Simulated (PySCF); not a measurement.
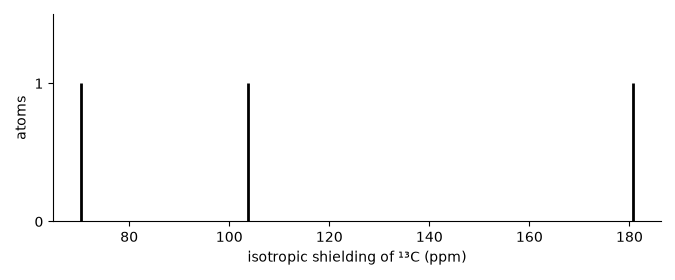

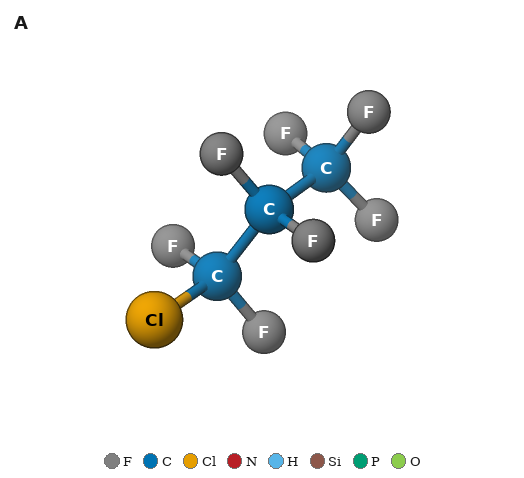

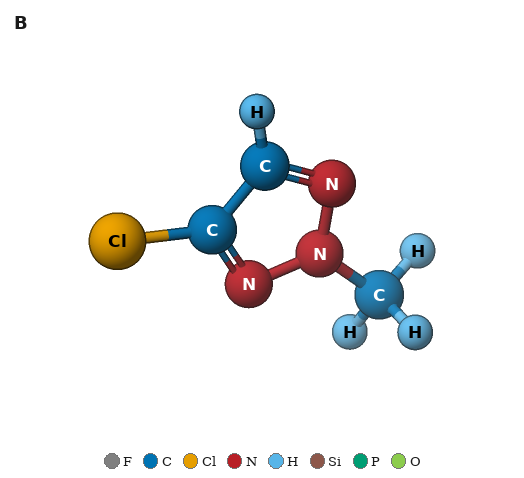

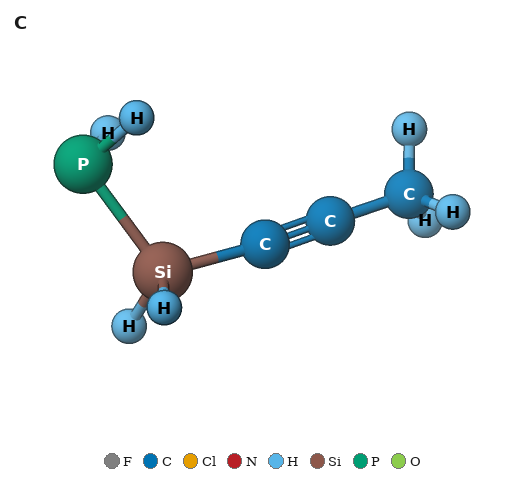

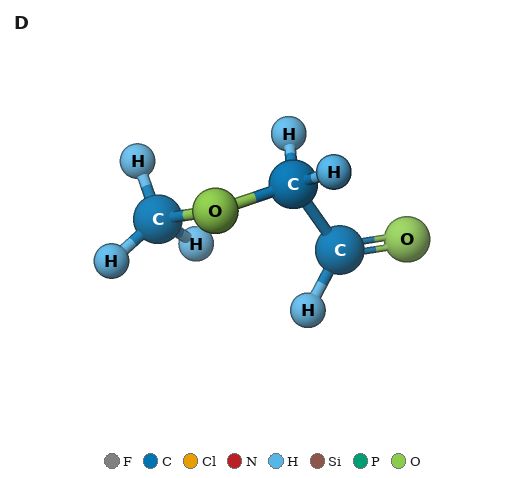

The sticks are computed shieldings of one of the molecules, for one fixed geometry (GFN2-xTB) with near-equal lines merged to their mean. Low shielding means a high chemical shift. Method: GIAO PBE0/pcSseg-1 NMR shielding, non-relativistic, gas phase (PySCF 2.14.0).

Question: Which molecule gives this pattern?

Answer: C, `CC#C[SiH2]P`. Its 3 C atoms give lines at 70.3, 103.8, 180.7 ppm.

The geometry is semi-empirical. Around P, Si such bond lengths and angles can be off by a tenth of an ångström or more and by several degrees, and values that hang on the shape move with them.

Cost: 4 timed runs behind this (PBE0/pcSseg-1 NMR shielding; inputs of 11 to 12 atoms) needed 7.1 to 28 s of wall time each, on one thread of various AMD EPYC and Intel Xeon processors. The hosts were shared with other jobs, which can slow a run.
